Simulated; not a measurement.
# Dielectric response of NaF (001) films, part 4 of 4

How well do thin rocksalt NaF (001) films screen a perpendicular field?

Plane-wave DFT, PBEsol, built-in PAW.

So far. Step 17 (Response with the atoms relaxed, 10 atoms, units 5): The induced dipole is that of a conductor 10.30 Å thick. Step 18 (Relaxation, 16 atoms, units 8): The gap is 5.85 eV, with the valence edge 6.84 eV and the conduction edge 0.99 eV under the upper vacuum level.

### 20. The relaxed film, single point, 16 atoms, units 8

The next thickness, treated alike, so that differences show the interior and the faces cancel.

The input, input.yaml:

```yaml
crystal:
  lattice:
    - [3.2739044, 0.0, 0.0]
    - [0.0, 3.2739044, 0.0]
    - [0.0, 0.0, 34.205]
  atoms:
    - { symbol: Na, position: [0.5, 0.5, 0.263679934] }
    - { symbol: F, position: [0.0, 0.0, 0.2630038917] }
    - { symbol: Na, position: [0.0, 0.0, 0.3307710157] }
    - { symbol: F, position: [0.5, 0.5, 0.330881562] }
    - { symbol: Na, position: [0.5, 0.5, 0.3985107941] }
    - { symbol: F, position: [0.0, 0.0, 0.3984882481] }
    - { symbol: Na, position: [0.0, 0.0, 0.4661633208] }
    - { symbol: F, position: [0.5, 0.5, 0.4661691962] }
    - { symbol: Na, position: [0.5, 0.5, 0.5338366793] }
    - { symbol: F, position: [0.0, 0.0, 0.533830804] }
    - { symbol: Na, position: [0.0, 0.0, 0.6014892059] }
    - { symbol: F, position: [0.5, 0.5, 0.601511752] }
    - { symbol: Na, position: [0.5, 0.5, 0.6692289842] }
    - { symbol: F, position: [0.0, 0.0, 0.6691184378] }
    - { symbol: Na, position: [0.0, 0.0, 0.7363200659] }
    - { symbol: F, position: [0.5, 0.5, 0.7369961082] }
kpoints:
  mp_grid: { grid: [8, 8, 1] }
hamiltonian:
  xc: pbesol
scf:
  occupations: { method: fixed }
  convergence: { dr2_threshold: 1.0e-09 }
efield:
  axis: 3
  dipole_correction: true
  ramp_position: 0.97
  ramp_width: 0.06
output:
  eigenvalues: true
  dos: { projected: true, e_range: [-7, 7] }
  write_potential: true
  write_density: true
  volumetric_format: npy
checkpoint:
  write: end8.run
  compress: false
  write_wavefunctions: false
```

Run with:

```bash
$ dft run input.yaml --threads 4 --pin off --max-ram 6144MiB --backend cpu --events-out ev --progress --plain --runs-dir out
```

Numbers of over 12 decimals in the logs are rounded to 6 here.

Log:

```text
[...]
Crystal: 16 atoms, lattice volume = 366.625 Å³
Basis set: ecut = 420 eV, 7251 PW (Γ)
Bands: 80, of which v1, the nominal top of the filled ones, is band 64 counted from 1 (63 counted from 0)
Symmetry: 8 space group operations
k-points: 15 of 64
[...]
k-point 1: bands = [... 60 lower, -2.6738, -2.6528, -2.6107, -2.6090, 3.5388, 3.5571, 4.1527, 4.5728, ... 12 higher]
  k-point 2: bands = [... 60 lower, -2.7369, -2.7278, -2.6429, -2.6425, 4.2814, 4.2917, 5.0365, 5.2594, ... 12 higher]
  k-point 14: bands = [... 60 lower, -3.0630, -3.0630, -2.7602, -2.7602, 9.5657, 9.5657, 10.0772, 10.0772, ... 12 higher]
[key lines of the parts left out:]
SCF converged after 9 iterations
Free energy (F): -18230.983947 eV
Fermi energy:    -2.594999 eV
Dipole field:    D = -0.000000 V/Å  (p = -0.000000 e·Å, saw-weighted, corrected)
Work function:   Φ+ = 6.8387 eV   Φ− = 6.8387 eV
```

The job ended after 12 s (4 threads of Arm Neoverse V2, shared host; peak memory 1.1 GiB).

Running mean over 2.315 Å of the planar mean; the ramp of the sawtooth is left out. Table of electron's electrostatic potential energy less the highest filled level by z:

```csv
z (Å),electron's electrostatic potential energy less the highest filled level (eV)
4,6.84
6,6.83
8,3.09
10,1.04
12,1.09
14,1.09
16,1.09
18,1.09
20,1.09
22,1.09
24,1.03
26,2.12
28,6.83
30,6.84
```

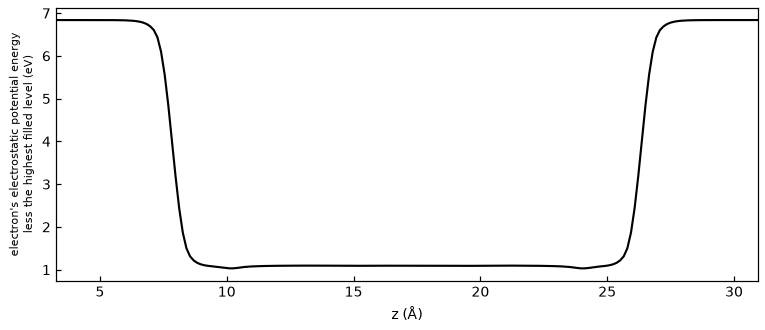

Electron's electrostatic potential energy less the highest filled level, plotted against z.

The gap is 5.85 eV, with the valence edge 6.84 eV and the conduction edge 0.99 eV under the upper vacuum level.

### 21. Atoms held, 16 atoms, units 8, field 0.1 V/Å

input.yaml: that of step 20 with these lines changed.

```diff
@@ -28,3 +28,3 @@
   occupations: { method: fixed }
-  convergence: { dr2_threshold: 1.0e-09 }
+  convergence: { dr2_threshold: 1.0e-10 }
 efield:
@@ -34,5 +34,4 @@
   ramp_width: 0.06
+  amplitude: 0.1
 output:
-  eigenvalues: true
-  dos: { projected: true, e_range: [-7, 7] }
   write_potential: true
@@ -40,5 +39 @@
   volumetric_format: npy
-checkpoint:
-  write: end8.run
-  compress: false
-  write_wavefunctions: false
```

Log:

```text
[...]
Crystal: 16 atoms, lattice volume = 366.625 Å³
Basis set: ecut = 420 eV, 7251 PW (Γ)
Bands: 80, of which v1, the nominal top of the filled ones, is band 64 counted from 1 (63 counted from 0)
Symmetry: 8 space group operations
k-points: 15 of 64
[...]
k-point 0: bands = [... 60 lower, -2.5077, -2.4263, -2.1897, -2.1897, 2.7275, 3.6135, 3.7445, 3.9545, ... 12 higher]
  k-point 1: bands = [... 60 lower, -2.5208, -2.4161, -2.3105, -2.2002, 2.9859, 3.9123, 4.0354, 4.2305, ... 12 higher]
  k-point 2: bands = [... 60 lower, -2.5688, -2.5541, -2.3671, -2.2257, 3.6955, 4.6603, 4.8340, 5.0327, ... 12 higher]
  k-point 14: bands = [... 60 lower, -2.8466, -2.7539, -2.7539, -2.3352, 9.0301, 9.5020, 9.5020, 10.0187, ... 12 higher]
[key lines of the parts left out:]
SCF converged after 12 iterations
Free energy (F): -18230.986628 eV
Fermi energy:    -2.189725 eV
Dipole field:    D = 0.026458 V/Å  (p = 0.053605 e·Å, saw-weighted, corrected)
```

Wall time 14 s (4 threads); peak memory 1.1 GiB; 54 s of CPU time.

The dipole is 0.0536 e·Å, and the gap on the mesh 4.917 eV.

### 22. Single point, 16 atoms, units 8, field -0.1 V/Å

input.yaml: that of step 21 with these lines changed.

```diff
@@ -34,3 +34,3 @@
   ramp_width: 0.06
-  amplitude: 0.1
+  amplitude: -0.1
 output:
```

Log:

```text
[...]
Crystal: 16 atoms, lattice volume = 366.625 Å³
Basis set: ecut = 420 eV, 7251 PW (Γ)
Bands: 80, of which v1, the nominal top of the filled ones, is band 64 counted from 1 (63 counted from 0)
Symmetry: 8 space group operations
k-points: 15 of 64
[...]
k-point 0: bands = [... 60 lower, -2.5077, -2.4263, -2.1897, -2.1897, 2.7275, 3.6135, 3.7445, 3.9545, ... 12 higher]
  k-point 1: bands = [... 60 lower, -2.5208, -2.4161, -2.3105, -2.2002, 2.9859, 3.9123, 4.0354, 4.2305, ... 12 higher]
  k-point 2: bands = [... 60 lower, -2.5688, -2.5541, -2.3671, -2.2257, 3.6955, 4.6603, 4.8340, 5.0327, ... 12 higher]
  k-point 14: bands = [... 60 lower, -2.8466, -2.7539, -2.7539, -2.3352, 9.0301, 9.5020, 9.5020, 10.0187, ... 12 higher]
[key lines of the parts left out:]
SCF converged after 12 iterations
Free energy (F): -18230.986628 eV
Fermi energy:    -2.189725 eV
Dipole field:    D = -0.026458 V/Å  (p = -0.053605 e·Å, saw-weighted, corrected)
```

Wall time 14 s (4 threads); peak memory 1.1 GiB; 55 s of CPU time.

The dipole is -0.0536 e·Å, and the gap on the mesh 4.917 eV.

### 23. Response with the atoms held, 16 atoms, units 8

This step: plane-wave DFT, PBEsol, built-in PAW; response to a field along the normal, atoms held.

Local field over the applied field, running mean. From the potentials at -0.1 and 0.1 V/Å; running mean over 2.315 Å, taken twice. Table of local field over applied field by z:

```csv
z (Å),local field over applied field
6,0.975
8,0.691
10,0.514
12,0.527
14,0.528
16,0.528
18,0.528
20,0.528
22,0.527
24,0.516
26,0.654
28,0.963
```

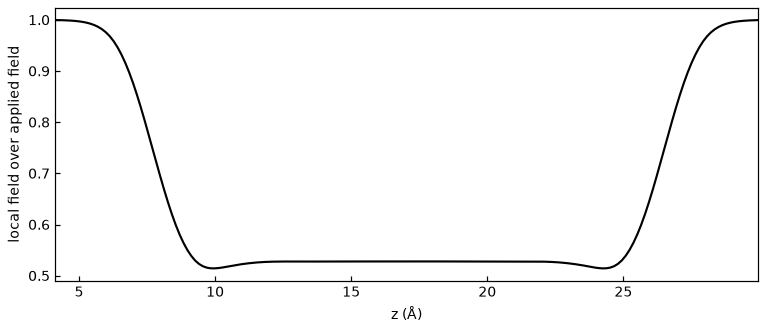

Local field over applied field against z.

The induced dipole is that of a conductor 9.05 Å thick.

### 24. Relaxing in the field, 16 atoms, units 8, field 0.05 V/Å

This step: plane-wave DFT, PBEsol, built-in PAW.

The same pair of relaxations in the field for this thickness.

input.yaml: that of step 22 with these lines changed.

```diff
@@ -34,3 +34,6 @@
   ramp_width: 0.06
-  amplitude: -0.1
+  amplitude: 0.05
+relax:
+  f_tol: 0.0006
+  max_steps: 70
 output:
```

Log:

```text
[...]
Crystal: 16 atoms, lattice volume = 366.625 Å³
Basis set: ecut = 420 eV, 7251 PW (Γ), exchange–correlation on 48×48×480 points (8 copies of the dense FFT grid, shifted against one another)
Bands: 80, of which v1, the nominal top of the filled ones, is band 64 counted from 1 (63 counted from 0)
Symmetry: 8 space group operations
k-points: 15 of 64
[...]
- { symbol: Na, position: [0, 0.0, 0.466230] }
    - { symbol: F, position: [0.5, 0.5, 0.466109] }
    - { symbol: Na, position: [0.5, 0.5, 0.533900] }
    - { symbol: F, position: [0, 0.0, 0.533767] }
    - { symbol: Na, position: [0, 0.0, 0.601550] }
    - { symbol: F, position: [0.5, 0.5, 0.601442] }
    - { symbol: Na, position: [0.5, 0.5, 0.669284] }
    - { symbol: F, position: [0, 0.0, 0.669057] }
    - { symbol: Na, position: [0, 0.0, 0.736394] }
    - { symbol: F, position: [0.5, 0.5, 0.736879] }
[key lines of the parts left out:]
SCF converged after 5 iterations
Free energy (F): -18230.985274 eV
Fermi energy:    -2.531380 eV
Dipole field:    D = 0.023295 V/Å  (p = 0.047198 e·Å, saw-weighted, corrected)
```

It took 30 s on 4 threads; peak memory 0.96 GiB.

The relaxation took 4 steps and lowered the energy by 5.1e-4 eV; the largest force on the free atoms ends at 7.6e-5 eV/Å.

The dipole is 0.0472 e·Å, and the gap on the mesh 5.693 eV.

### 25. Relaxing in the field, 16 atoms, units 8, field -0.05 V/Å

The opposite sign, again from the field-free geometry; the difference of the two cancels what relaxes without a field.

input.yaml: that of step 24 with these lines changed.

```diff
@@ -34,3 +34,3 @@
   ramp_width: 0.06
-  amplitude: 0.05
+  amplitude: -0.05
 relax:
```

Log:

```text
[...]
Crystal: 16 atoms, lattice volume = 366.625 Å³
Basis set: ecut = 420 eV, 7251 PW (Γ), exchange–correlation on 48×48×480 points (8 copies of the dense FFT grid, shifted against one another)
Bands: 80, of which v1, the nominal top of the filled ones, is band 64 counted from 1 (63 counted from 0)
Symmetry: 8 space group operations
k-points: 15 of 64
[...]
- { symbol: Na, position: [0, 0.0, 0.466100] }
    - { symbol: F, position: [0.5, 0.5, 0.466233] }
    - { symbol: Na, position: [0.5, 0.5, 0.533770] }
    - { symbol: F, position: [0, 0.0, 0.533891] }
    - { symbol: Na, position: [0, 0.0, 0.601417] }
    - { symbol: F, position: [0.5, 0.5, 0.601570] }
    - { symbol: Na, position: [0.5, 0.5, 0.669168] }
    - { symbol: F, position: [0, 0.0, 0.669165] }
    - { symbol: Na, position: [0, 0.0, 0.736214] }
    - { symbol: F, position: [0.5, 0.5, 0.737078] }
[key lines of the parts left out:]
SCF converged after 5 iterations
Free energy (F): -18230.985274 eV
Fermi energy:    -2.531380 eV
Dipole field:    D = -0.023295 V/Å  (p = -0.047198 e·Å, saw-weighted, corrected)
```

It took 29 s on 4 threads; peak memory 0.96 GiB; 1.9 min of CPU time.

The relaxation took 4 steps and lowered the energy by 5.1e-4 eV; the largest force on the free atoms ends at 7.6e-5 eV/Å.

The dipole is -0.0472 e·Å, and the gap on the mesh 5.693 eV.

### 26. Response with the atoms relaxed, 16 atoms, units 8

This step: plane-wave DFT, PBEsol, built-in PAW; response to a field along the normal, atoms relaxed.

Local field over the applied field, running mean. From the potentials at -0.05 and 0.05 V/Å; running mean over 2.315 Å, taken twice. Local field over applied field against z:

```csv
z (Å),local field over applied field
6,0.966
8,0.405
10,0.101
12,0.214
14,0.184
16,0.189
18,0.190
20,0.183
22,0.212
24,0.120
26,0.329
28,0.940
```

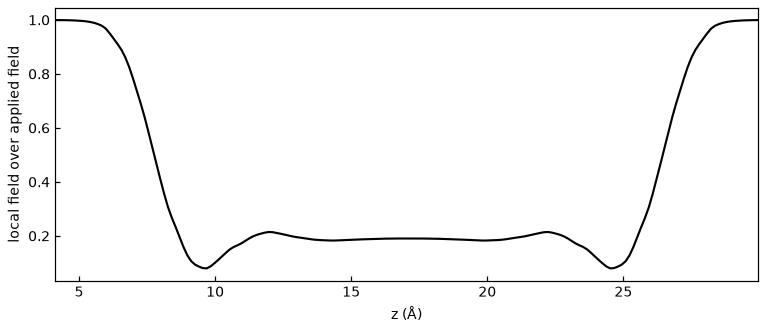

Local field over applied field, plotted against z.

The induced dipole is that of a conductor 15.94 Å thick.

### 27. Electronic ε from the series

This step: plane-wave DFT, PBEsol, built-in PAW; permittivity from the thickness series, atoms held.

Each added layer adds t(1 − 1/ε) to the dipole term, so the slope against thickness gives ε without a choice of where the film ends.

This step gave:

```
slope                : 0.4723
intercept of the fit : 1.392 Å
ε of the interior    : 1.895
```

The equivalent conductor thickness by distance between the outer atoms:

```csv
distance between the outer atoms (Å),equivalent conductor thickness (Å)
4.64,3.58
9.27,5.77
16.21,9.05
```

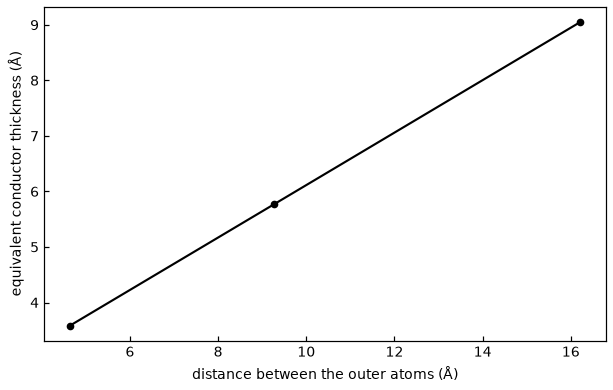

Equivalent conductor thickness against distance between the outer atoms.

By hand, from the thinnest and the thickest film: slope = (9.050 − 3.584) / (16.213 − 4.640) = 0.472, so ε = 1/(1 − 0.472) = 1.90.

### 28. Static ε from the series

This step: plane-wave DFT, PBEsol, built-in PAW; permittivity from the thickness series, atoms relaxed.

The same fit for the relaxed films. The nearer its slope lies to 1, the more ε hangs on small errors.

This step gave:

```
slope                : 0.8099
intercept of the fit : 2.803 Å
ε of the interior    : 5.260
```

The equivalent conductor thickness by distance between the outer atoms:

```csv
distance between the outer atoms (Å),equivalent conductor thickness (Å)
4.64,6.57
9.27,10.3
16.21,15.9
```

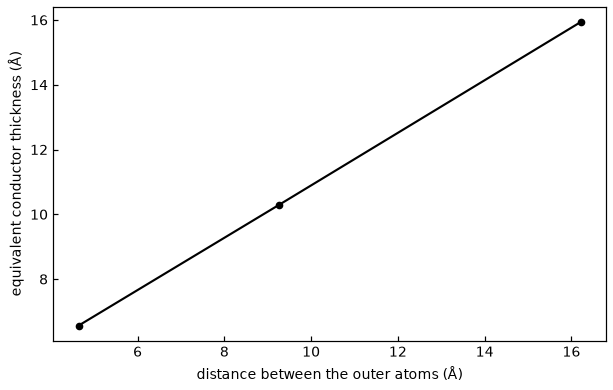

Equivalent conductor thickness, plotted against distance between the outer atoms.

By hand, from the thinnest and the thickest film: slope = (15.936 − 6.565) / (16.212 − 4.639) = 0.810, so ε = 1/(1 − 0.810) = 5.26. One nm of such a film has the capacitance of 3.9/5.26 = 0.74 nm of SiO₂ (its equivalent oxide thickness).

### 29. The same run with other settings

This step: plane-wave DFT, PBEsol, built-in PAW.

System of this step: NaF (001), 3 units. The cell holds 6 atoms: 3 Na and 3 F. Cell: a = 3.274 Å, b = 3.274 Å, c = 22.630 Å, α = 90.0°, β = 90.0°, γ = 90.0°. It derives from NaF (rocksalt NaF). Vacuum lies along c.

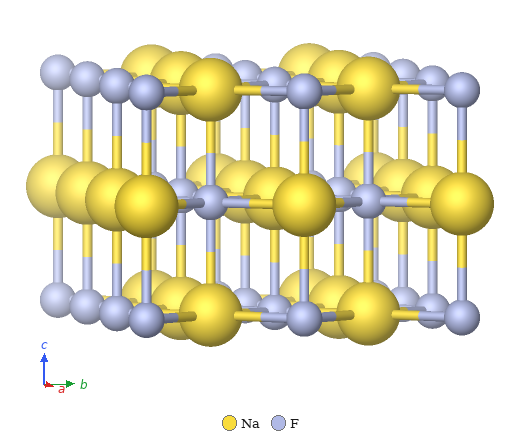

The cell of this step (sodium yellow, fluorine light blue). 3×2×1 cells are drawn. Some periodic images of atoms are drawn too.

An input spoilt on purpose, to show how the run answers: it repeats the earlier run at 0.1 V/Å, 3 units with scf.convergence.dr2_threshold from 1e-10 to 0.0, and scf.max_iter set to 100.

The input, input.yaml:

```yaml
crystal:
  lattice:
    - [3.2739044, 0.0, 0.0]
    - [0.0, 3.2739044, 0.0]
    - [0.0, 0.0, 22.63]
  atoms:
    - { symbol: Na, position: [0.5, 0.5, 0.3984720616] }
    - { symbol: F, position: [0.0, 0.0, 0.3974836799] }
    - { symbol: Na, position: [0.0, 0.0, 0.5000000015] }
    - { symbol: F, position: [0.5, 0.5, 0.4999999987] }
    - { symbol: Na, position: [0.5, 0.5, 0.6015279374] }
    - { symbol: F, position: [0.0, 0.0, 0.6025163209] }
kpoints:
  mp_grid: { grid: [8, 8, 1] }
hamiltonian:
  xc: pbesol
scf:
  occupations: { method: fixed }
  convergence: { dr2_threshold: 0.0 }
  max_iter: 100
efield:
  axis: 3
  dipole_correction: true
  ramp_position: 0.97
  ramp_width: 0.06
  amplitude: 0.1
output:
  write_potential: true
  write_density: true
  volumetric_format: npy
```

Log:

```text
Error: invalid value for `scf.convergence.dr2_threshold`: must be finite and > 0; got 0 eV
```

It took 0.01 s on 4 threads; peak memory 0.031 GiB.

The program refused the input before any cycle.

The program's message: “Error: invalid value for `scf.convergence.dr2_threshold`: must be finite and > 0; got 0 eV”

The fault put into the input: a threshold that can't be met.

### 30. Varying the input

Another changed input: it repeats the earlier run at 0.1 V/Å, 3 units with crystal.symmetry to detect: false and kpoints.mp_grid.grid from [8, 8, 1] to [10, 10, 1].

input.yaml: that of step 29 with these lines changed.

```diff
@@ -12,4 +12,5 @@
     - { symbol: F, position: [0.0, 0.0, 0.6025163209] }
+  symmetry: { detect: false }
 kpoints:
-  mp_grid: { grid: [8, 8, 1] }
+  mp_grid: { grid: [10, 10, 1] }
 hamiltonian:
@@ -18,4 +19,3 @@
   occupations: { method: fixed }
-  convergence: { dr2_threshold: 0.0 }
-  max_iter: 100
+  convergence: { dr2_threshold: 1.0e-10 }
 efield:
```

Log:

```text
[...]
Crystal: 6 atoms, lattice volume = 242.559 Å³
Basis set: ecut = 420 eV, 4779 PW (Γ)
Bands: 30, of which v1, the nominal top of the filled ones, is band 24 counted from 1 (23 counted from 0)
Symmetry: 1 space group operations
k-points: 52 of 100 (time reversal used)
[...]
SCF iter   1: F=—  HF=-6839.535330 eV  |F-HF|=—  |Δ(HF+E_count)|=         —  Δρ=5.80e-2  dr2=9.31e0  ethr=3.10e-3  p=0.046 e·Å  D=3.43e-2 V/Å  ΔV_dip=-0.78 eV  dr2_dipole=7.18e-4  V_vac-E_F(+/−)=14.49/13.21 eV  ⟨swp⟩=5.1  Hψ=6083  notcnv=0  defer=191
[...]
SCF iter  12: F=-6836.373545 eV  HF=-6836.373545 eV  |F-HF|=4.37e-11  |Δ(HF+E_count)|=  1.62e-10  Δρ=6.28e-8  dr2=3.61e-12  ethr=1.00e-12  p=0.021 e·Å  D=1.58e-2 V/Å  ΔV_dip=-0.36 eV  dr2_dipole=1.06e-17  V_vac-E_F(+/−)=7.55/5.85 eV  ⟨swp⟩=11.8  Hψ=5910  notcnv=0
SCF 1 converged in 12 iterations: F = -6836.373545 eV  dr2 = 3.61e-12
[...]
SCF converged after 12 iterations
[...]
Free energy (F): -6836.373545 eV
[...]
Internal energy: -6836.373545 eV  (E = F + TS)
E sigma→0 (E₀):  -6836.373545 eV
Fermi energy:    -4.325452 eV
Dipole field:    D = 0.015836 V/Å  (p = 0.021227 e·Å, saw-weighted, corrected)
Work function:   not extracted (applied field tilts the vacuum); planar V_es + V_field profile in the machine report
[...]
--- Band table (eV; the first three rows and the last of 52) ---
  k-point 0: bands = [... 20 lower, -4.5518, -4.5518, -4.3255, -4.3255, 1.1816, 1.7360, 2.1952, 3.0699, ... 2 higher]
  k-point 1: bands = [... 20 lower, -4.5585, -4.5217, -4.4118, -4.3324, 1.3527, 1.9037, 2.3434, 3.2271, ... 2 higher]
  k-point 2: bands = [... 20 lower, -4.6461, -4.5771, -4.4778, -4.3506, 1.8280, 2.3838, 2.7824, 3.6856, ... 2 higher]
  k-point 51: bands = [... 20 lower, -4.8860, -4.8860, -4.7259, -4.4670, 7.4963, 7.9653, 7.9717, 7.9717, ... 2 higher]
```

The job ended after 8.8 s (4 threads; peak memory 0.72 GiB; 34 s of CPU time).

This step gave:

```yaml
gap_on_the_k_mesh: 5.507 eV
dipole_along_the_normal: 0.02123 e·Å
```

```csv
quantity,this run,earlier run,difference
dipole along the normal (e·Å),0.02123,0.02123,-3.6e-8
gap on the k-mesh (eV),5.507,5.507,-5.7e-6
```

Nothing in the table moves by 0.01 in its unit (for the dipole 0.5 % and 5e-5 e·Å).

### 31. What came out

```json
{
  "electronic ε from the thickness series": "1.90",
  "static ε from the thickness series": "5.26",
  "local electronic ε, middle of 8 units": "1.89"
}
```

The films give an electronic ε of 1.90 and a static ε of 5.26. The slope of the series and the field inside the thickest film give 1.90 and 1.89, in agreement. Ions raise ε from 1.90 to 5.26. The in-plane lattice constants are held at typed bulk values. Semilocal functionals tend to overestimate the electronic ε a little.

[Logs are printed without paths, hosts, clocks, repeated set-up lines and the standing remarks that a program may print on its own settings, such as how far it seeks lower states.]

[Hosts, paths, dates, database ids (printed as entryN), source tags and the programs' standing remarks are cut or masked in the printed files.]

[Maps of the electrostatic potential energy from the program leave out the sawtooth potential of an applied field or a dipole correction, so their vacuum need not be flat; planar profiles and work functions include it.]
